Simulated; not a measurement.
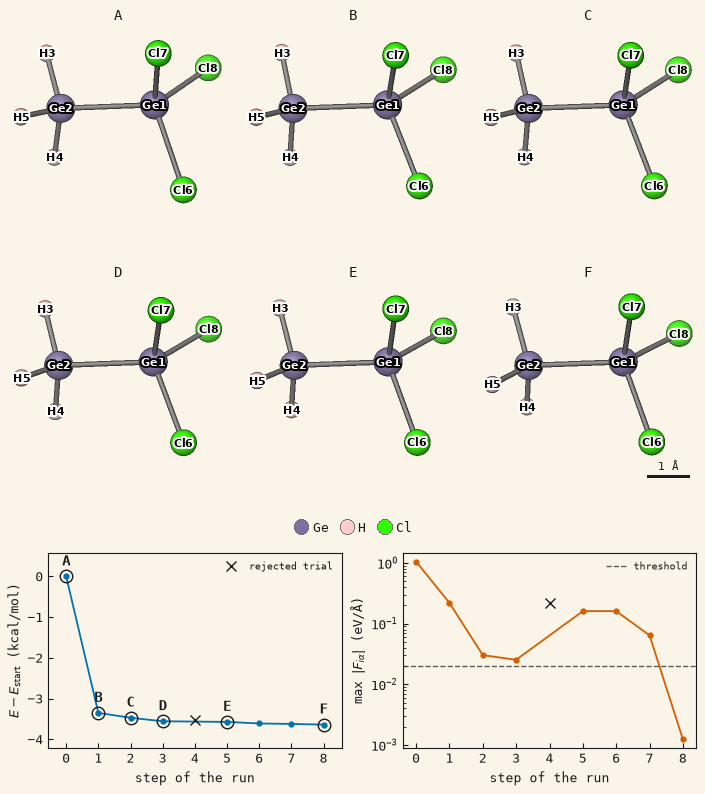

Frames of a relaxation of Ge2H3Cl3, marked on the history of the run. A ball-and-stick model, seen at a tilt.

The run prepares the start of a later molecular dynamics calculation, from a guessed geometry.

Theory: RKS PBE0-D4/def2-SVP.

Input file:
```yaml
crystal:
  periodic: [false, false, false]
  atoms:
    - { symbol: Ge, position_ang: [0.0, 0.0, 0.0] }
    - { symbol: Ge, position_ang: [0.0, 0.0, 2.4] }
    - { symbol: H, position_ang: [-1.3958, -0.4318, 2.9174] }
    - { symbol: H, position_ang: [1.0719, -0.9929, 2.9174] }
    - { symbol: H, position_ang: [0.324, 1.4247, 2.9174] }
    - { symbol: Cl, position_ang: [2.0935, 0.0, -0.7393] }
    - { symbol: Cl, position_ang: [-1.0456, 1.8115, -0.7393] }
    - { symbol: Cl, position_ang: [-1.0456, -1.8115, -0.7393] }
basis:
  gaussian: { orbitals: def2-SVP }
hamiltonian:
  xc: pbe0
  dispersion: d4
relax:
  f_tol: 0.02
  max_steps: 40
```

Command:
```bash
dft run input.yaml --threads 4 --pin off --max-ram 5120MiB --backend cpu --events-out ev --progress --plain --runs-dir out
```

**What happens along the run?**

The energy falls by 3.64 kcal/mol in 7 accepted moves (8 points after the start). Largest force component: 1.1 eV/Å at the start, 0.0012 eV/Å at the end. The line search rejected the trial step at point 4 of the run, counted from 0. The largest moves after the best rigid fit, 0.27 Å, are those of H3, H4 and H5. Largest moves by element: H 0.27 Å, Cl 0.21 Å, Ge 0.05 Å. Among the contacts that change: Ge1–Cl6 2.220 → 2.153 Å, Ge1–Ge2 2.400 → 2.420 Å, Ge2–H3 1.550 → 1.533 Å. Among the angles between lasting bonds that change: Cl6–Ge1–Cl7 109.5° → 107.1°, Ge2–Ge1–Cl6 109.5° → 111.7°. The run took 49 s on 4 threads of Arm Neoverse N1, with other jobs on the host, peak memory 0.42 GiB. From step 0 to 1: Cl atoms move most (0.10 Å), energy −3.35 kcal/mol. From step 1 to 2: H atoms move most (0.02 Å), energy −0.12 kcal/mol. From step 2 to 3: H atoms move most (0.08 Å), energy −0.09 kcal/mol. From step 3 to 5: H atoms move most (0.07 Å), energy −0.02 kcal/mol. From step 5 to 8: H atoms move most (0.10 Å), energy −0.07 kcal/mol.

| step | E − E(0), kcal/mol | largest force component, eV/Å | note |
| --- | --- | --- | --- |
| 0 | 0.00 | 1.0535 |  |
| 1 | -3.35 | 0.2196 |  |
| 2 | -3.47 | 0.0303 |  |
| 3 | -3.56 | 0.0254 |  |
| 4 | -3.52 | 0.2184 | rejected |
| 5 | -3.57 | 0.1609 |  |
| 6 | -3.61 | 0.1611 |  |
| 7 | -3.62 | 0.0642 |  |
| 8 | -3.64 | 0.0012 |  |
